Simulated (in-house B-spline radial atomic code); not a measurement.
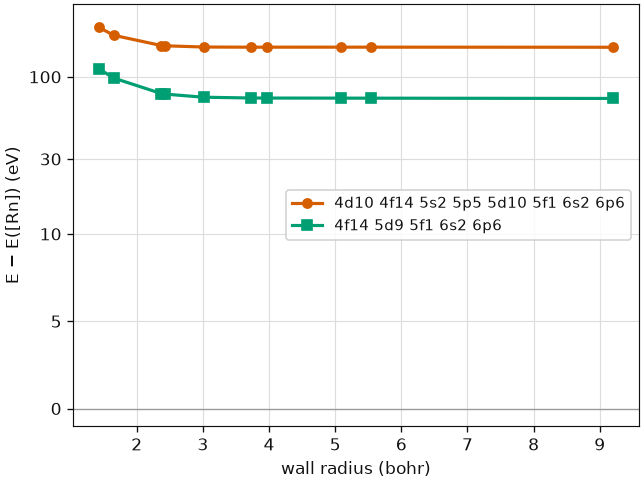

System: the Fr⁺ ion, configuration [Rn]. It is put inside a hard spherical wall of varying radius. Theory: non-relativistic Hartree-Fock, average of configuration, point nucleus, hard spherical wall, basis-set limit (computed with an in-house B-spline radial code). The runs are spin-unpolarised. The plot shows the energy of other fillings against the starting one at the same radius, on a scale that is linear within ±10 eV and logarithmic beyond.

> Does confinement change the order of these fillings?

Against [Rn]: 4d10 4f14 5s2 5p5 5d10 5f1 6s2 6p6 lies 154.3 eV above it at 9.2 bohr and never crosses it, ending at 206.3 eV at 1.43 bohr; 4f14 5d9 5f1 6s2 6p6 lies 72.9 eV above it at 9.2 bohr and never crosses it, ending at 112.5 eV at 1.43 bohr. At the tightest wall the lowest of the fillings run is [Rn]; others weren't tried.

Cost: 30 timed runs behind this needed 0.11 to 0.24 s of wall time each (median 0.18 s), on one thread (processor not recorded).
